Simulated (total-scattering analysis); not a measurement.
# Structure factor of amorphous Si

Amorphous Si at 300 K, in a periodic box of 600 atoms; classical molecular dynamics, Stillinger-Weber potential (Stillinger and Weber, Phys. Rev. B 31, 5262 (1985)). The density is 2.48 g/cm³. All curves are averages over 8.4 ps. How it was made: 600 atoms placed at random at 2.4 g/cm³, melted at 2600 K for 8 ps, cooled at 50 K/ps. So fast a quench leaves no time for crystals. In real amorphous material nearly every atom has four neighbours; what goes beyond that here comes from the fast quench and the potential.

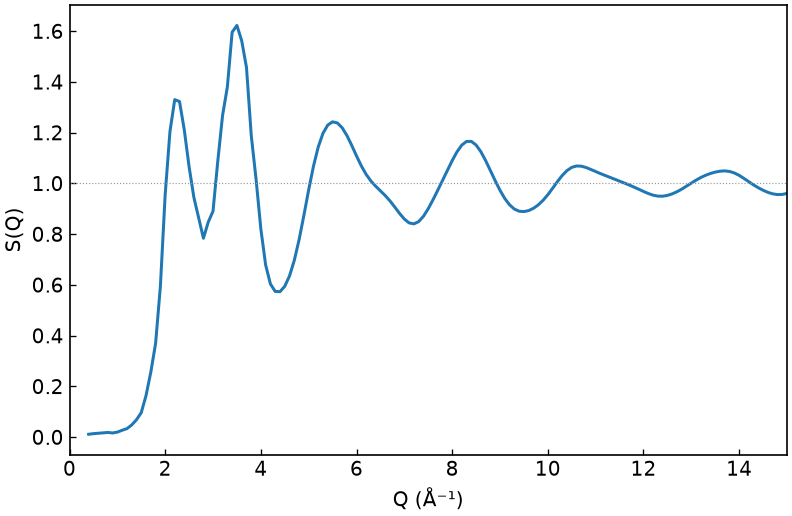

S(Q) has its highest peak at Q = 3.46 Å⁻¹, where it reaches about 1.6. With a single element every pair has the same weight, so X-rays and neutrons give the same S(Q). The nearest neighbours lie 2.42 Å apart. A smaller peak comes before it, at 2.2 Å⁻¹. Further peaks follow at 5.5 and 8.4 Å⁻¹, lower and lower as S(Q) settles to 1. Beyond 6 Å⁻¹ the maxima of the curve follow one another every 2.60 Å⁻¹ or so. Such a ripple comes from one sharp distance of about 2π/2.60 = 2.4 Å: the nearest Si–Si pairs, 2.42 Å apart.

Values given without a source come from calculations.

The run (LAMMPS, dynamics of 57713 steps in all, Si, 600 atoms) took 1.8 min on 1 thread of Arm Neoverse V1, shared host.
